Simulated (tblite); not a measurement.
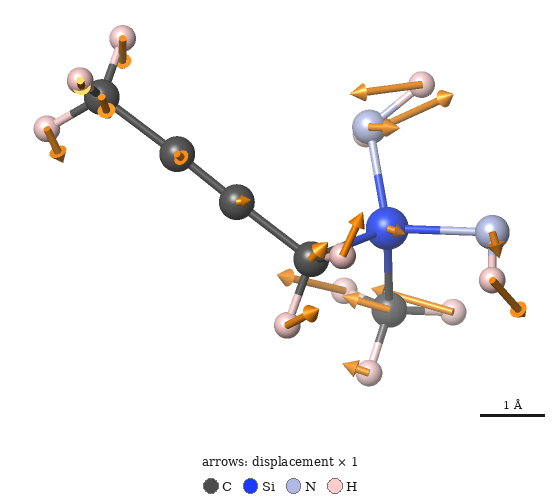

A relaxation of C5H11N2Si (multiplicity 2). The starting structure is drawn; orange arrows show the displacements, at their true length. The two geometries are superimposed by the best rigid fit.

A ball-and-stick model, seen from a free direction.

Computed with GFN2-xTB geometry optimisation, gas phase (tblite). 

> Which element moves most?

Hydrogen: up to 2.08 Å, against 0.78 Å for carbon.

> What did the optimiser do to the structure, and how much energy did it gain?

The energy falls by 100.1 kJ/mol in 176 geometry steps. The atom that moves furthest after the best rigid fit is an H atom (2.08 Å). Largest moves by element: H 2.08 Å, C 0.78 Å, N 0.55 Å, Si 0.30 Å. Some distances before and after: C–Si 1.849 → 2.021 Å, N–Si 1.815 → 1.656 Å, C–C 1.476 → 1.410 Å, H–N 1.066 → 1.007 Å. Among the angles between lasting bonds that change: C–Si–N 105.3° → 128.1°, Si–N–H 108.0° → 122.4°, C–Si–N 115.0° → 104.0°. Groups turn about N–Si by about 65°, C–Si by about 35°, C–Si by about 35°.

Run time: the GFN2-xTB geometry optimisation behind this (19 atoms in its input) took 1.6 s of wall time on one thread of Arm Neoverse V1, with a peak memory of 0.18 GiB. The host was shared with other jobs.
